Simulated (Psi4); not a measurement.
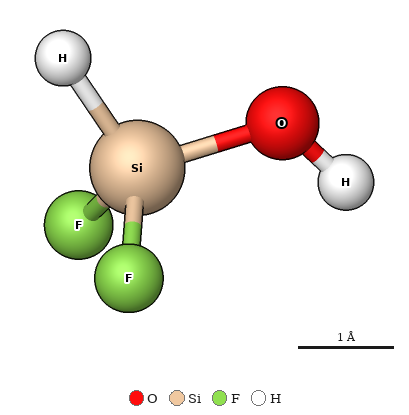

The structure as given in the input (ball-and-stick view, seen at a tilt).

# SiH$_{2}$OF$_{2}$: single-point calculation

System: SiH$_{2}$OF$_{2}$, SMILES O[SiH](F)F.
Method: wB97X-D/aug-cc-pVDZ, RKS (Psi4 1.11).

The geometry comes from this level: PBE0-D4/def2-TZVP.

### The input (input.dat)
```
memory 1600 MB

molecule molecule1 {
  0 1
  O      0.05234541     2.15031936    -1.05144362
  Si     0.22941275    -0.44635331     0.53894989
  F      1.38290158    -2.65525418    -1.11947376
  F     -2.48593472    -1.39783041     1.36457123
  H     -0.90215525     2.23554601    -2.58797993
  H      1.80298770    -0.00718096     2.76825980
  units au
  symmetry c1
}

set {
  basis                aug-cc-pVDZ
  puream               true
  scf_type             pk
  dft_radial_points    150
  dft_spherical_points 974
}

energy("wb97x-d")
```

Hardware: 1 thread of AMD EPYC (Zen 3), 24 GiB of memory available, shared host.

Run as:
```bash
psi4 -n 1 input.dat output.dat
```

### The program's output
```
Psi4 1.11 release

   => Loading Basis Set <=

    Name: AUG-CC-PVDZ
    Role: ORBITAL
    Keyword: BASIS

   => WB97X-D: Empirical Dispersion <=

    Chai and Head-Gordon Dispersion Correction

        s6 =       1.000000

         ---------------------------------------------------------
                                   SCF
                              RKS Reference
                        1 Threads,   1525 MiB Core
         ---------------------------------------------------------

  ==> Geometry <==

    Molecular point group: c1
    Full point group: C1

    Geometry (in Bohr), charge = 0, multiplicity = 1:

       Center              X                  Y                   Z               Mass
    ------------   -----------------  -----------------  -----------------  -----------------
         O            0.204665107374     2.779600710859    -1.088338155703    15.994914619570
         SI           0.381732447374     0.182928040859     0.502055354297    27.976926534650
         F            1.535221277374    -2.025972829141    -1.156368295703    18.998403162730
         F           -2.333615022626    -0.768549059141     1.327676694297    18.998403162730
         H           -0.749835552626     2.864827360859    -2.624874465703     1.007825032230
         H            1.955307397374     0.622100390859     2.731365264297     1.007825032230

  Running in c1 symmetry.

  Rotational constants: A =      0.23987  B =      0.22862  C =      0.13559 [cm^-1]
  Rotational constants: A =   7191.16527  B =   6853.78269  C =   4064.84234 [MHz]
  Nuclear repulsion =  188.413949584393976

  Charge       = 0
  Multiplicity = 1
  Electrons    = 42
  Nalpha       = 21
  Nbeta        = 21

  ==> Algorithm <==

  SCF Algorithm Type is PK.
  DIIS enabled.
  MOM disabled.
  Fractional occupation disabled.
  Guess Type is SAD.
  Energy threshold   = 1.00e-06
  Density threshold  = 1.00e-06
  Integral threshold = 1.00e-12

  ==> Primary Basis <==

  Basis Set: AUG-CC-PVDZ
    Blend: AUG-CC-PVDZ
    Number of shells: 48
    Number of basis functions: 114
    Number of Cartesian functions: 122
    Spherical Harmonics?: true
    Max angular momentum: 2

  ==> DFT Potential <==

   => LibXC <=

    Version 7.1.2

   => Composite Functional: WB97X-D <=

    wB97X-D Hyb-GGA Exchange-Correlation Functional

    Deriv               =              1
    GGA                 =           TRUE
    Meta                =          FALSE

    Exchange Hybrid     =           TRUE
    MP2 Hybrid          =          FALSE

   => Exchange-Correlation Functionals <=

    1.0000   wB97X-D range-separated functional

   => Exact (HF) Exchange <=

    0.7780            HF,LR [omega = 0.2000]
    0.2220               HF

   => LibXC Density Thresholds  <==

    XC_HYB_GGA_XC_WB97X_D:  1.00E-14

   => Molecular Quadrature <=

    Radial Scheme          =       TREUTLER
    Pruning Scheme         =           NONE
    Nuclear Scheme         =       TREUTLER

    Blocking Scheme        =         OCTREE
    BS radius alpha        =              1
    Pruning alpha          =              1
    Radial Points          =            150
    Spherical Points       =            974
    Total Points           =         842521
    Total Blocks           =           5661
    Max Points             =            256
    Max Functions          =            114
    Weights Tolerance      =       1.00E-15

  ==> Integral Setup <==

  Using in-core PK algorithm.
   Calculation information:
      Number of atoms:                   6
      Number of AO shells:              48
      Number of primitives:            142
      Number of atomic orbitals:       122
      Number of basis functions:       114

      Integral cutoff                 1.00e-12
      Number of threads:                 1

  Performing in-core PK
  Using 64461870 doubles for integral storage.
  We computed 689093 shell quartets total.
  Whereas there are 692076 unique shell quartets.

  Computing range-separated integrals for PK
  We computed 689093 wK shell quartets total.
  Whereas there are 692076 wK unique shell quartets.

  ==> DiskJK: Disk-Based J/K Matrices <==

    J tasked:                  Yes
    K tasked:                  Yes
    wK tasked:                 Yes
    Omega:               2.000E-01
    Memory [MiB]:             1029
    Schwarz Cutoff:          1E-12

  Cached 4.6% of DFT collocation blocks in 0.108 [GiB].

  Minimum eigenvalue in the overlap matrix is 5.6384755688E-04.
  Reciprocal condition number of the overlap matrix is 7.2444074336E-05.
    Using symmetric orthogonalization.

  ==> Pre-Iterations <==

  SCF Guess: Superposition of Atomic Densities via on-the-fly atomic UHF (no occupation information).

   -------------------------
    Irrep   Nso     Nmo
   -------------------------
     A        114     114
   -------------------------
    Total     114     114
   -------------------------

  ==> Iterations <==

                        Total Energy        Delta E     RMS |[F,P]|

   @RKS iter SAD:  -565.00191885681102   -5.65002e+02   0.00000e+00
   @RKS iter   1:  -565.51323017161815   -5.11311e-01   6.81114e-03 ADIIS/DIIS
   @RKS iter   2:  -565.46550762827633    4.77225e-02   7.66406e-03 ADIIS/DIIS
   @RKS iter   3:  -565.71910360775735   -2.53596e-01   2.65961e-04 ADIIS/DIIS
   @RKS iter   4:  -565.71936682066519   -2.63213e-04   2.06512e-04 ADIIS/DIIS
   @RKS iter   5:  -565.71954709157421   -1.80271e-04   3.53439e-05 DIIS
   @RKS iter   6:  -565.71955409181305   -7.00024e-06   6.61861e-06 DIIS
   @RKS iter   7:  -565.71955442570447   -3.33891e-07   8.22223e-07 DIIS
  Energy and wave function converged.

  ==> Post-Iterations <==

   Electrons on quadrature grid:
      Ntotal   =   42.0000000250 ; deviation = 2.502e-08

    Orbital Energies [Eh]
    ---------------------

    Doubly Occupied:

       1A    -66.404976     2A    -24.841702     3A    -24.841675
       4A    -19.304082     5A     -5.504838     6A     -3.851356
       7A     -3.850861     8A     -3.847442     9A     -1.326571
      10A     -1.305369    11A     -1.146475    12A     -0.705305
      13A     -0.635076    14A     -0.600689    15A     -0.580452
      16A     -0.558325    17A     -0.537058    18A     -0.521274
      19A     -0.483896    20A     -0.471275    21A     -0.454671

    Virtual:

      22A      0.033019    23A      0.058451    24A      0.061143
      25A      0.062347    26A      0.085081    27A      0.106095
      28A      0.143665    29A      0.147311    30A      0.165680
      31A      0.194344    32A      0.199302    33A      0.205469
      34A      0.212396    35A      0.222305    36A      0.254175
      37A      0.279213    38A      0.294127    39A      0.301843
      40A      0.313412    41A      0.327012    42A      0.330274
      43A      0.347156    44A      0.357022    45A      0.359913
      46A      0.373723    47A      0.384678    48A      0.416252
      49A      0.456916    50A      0.493486    51A      0.512601
      52A      0.515514    53A      0.561203    54A      0.582045
      55A      0.597704    56A      0.621331    57A      0.635706
      58A      0.648058    59A      0.659039    60A      0.688895
      61A      0.793409    62A      0.864375    63A      0.870493
      64A      0.878574    65A      0.903920    66A      1.036024
      67A      1.039166    68A      1.111000    69A      1.119859
      70A      1.240716    71A      1.243122    72A      1.279926
      73A      1.307278    74A      1.344890    75A      1.349861
      76A      1.390945    77A      1.395866    78A      1.416278
      79A      1.428923    80A      1.430429    81A      1.466952
      82A      1.476999    83A      1.534324    84A      1.556091
      85A      1.679381    86A      1.686608    87A      1.767393
      88A      1.946354    89A      1.970824    90A      2.000871
      91A      2.023826    92A      2.039922    93A      2.157392
      94A      2.184383    95A      2.278273    96A      2.586319
      97A      2.755637    98A      2.864163    99A      3.007565
     100A      3.353234   101A      3.363221   102A      3.398189
     103A      3.428828   104A      3.891932   105A      4.525070
     106A      4.531751   107A      4.562542   108A      4.582326
     109A      4.663291   110A      4.674151   111A      4.675756
     112A      4.681746   113A      4.727789   114A      4.731268

    Final Occupation by Irrep:
              A
    DOCC [    21 ]
    NA   [    21 ]
    NB   [    21 ]

  @RKS Final Energy:  -565.71955442570447

   => Energetics <=

    Nuclear Repulsion Energy =            188.4139495843939756
    One-Electron Energy =               -1159.6045413302922498
    Two-Electron Energy =                 442.1356426892035643
    DFT Exchange-Correlation Energy =     -36.6633755701886983
    Empirical Dispersion Energy =          -0.0012297988211470
    VV10 Nonlocal Energy =                  0.0000000000000000
    Total Energy =                       -565.7195544257044730

Computation Completed

Properties will be evaluated at   0.000000,   0.000000,   0.000000 [a0]

Properties computed using the SCF density matrix

 Multipole Moments:

 ------------------------------------------------------------------------------------
     Multipole            Electronic (a.u.)      Nuclear  (a.u.)        Total (a.u.)
 ------------------------------------------------------------------------------------

 L = 1.  Multiply by 2.5417464519 to convert [e a0] to [Debye]
 Dipole X            :         -1.0278157            1.0015033           -0.0263125
 Dipole Y            :         -2.7503797            3.1340290            0.3836493
 Dipole Z            :         -0.2079358           -0.0296639           -0.2375997
 Magnitude           :                                                    0.4520318

 ------------------------------------------------------------------------------------

	total time  =         41 seconds =       0.68 minutes

    Psi4 run time: 0:00:41.93
```

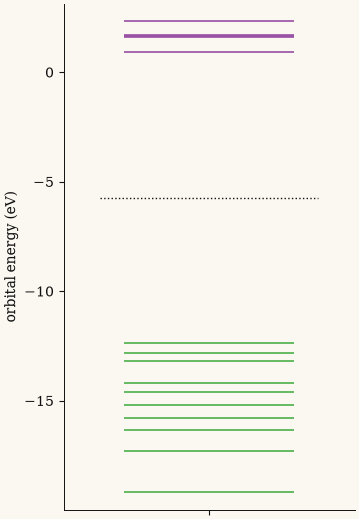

Orbital energies near the frontier; the dotted line parts filled from empty levels, and levels within 0.02 eV of each other stand side by side. Highest filled −12.37 eV, lowest empty 0.90 eV, 13.27 eV apart.

### Summary

- outcome: converged
- total energy: −565.719554 hartree
- dispersion energy: −0.001230 hartree
- basis functions: 114
- HOMO: −12.37 eV
- LUMO: 0.90 eV
- dipole moment: 1.15 D
- wall time: 43 s
- peak memory: 0.97 GiB
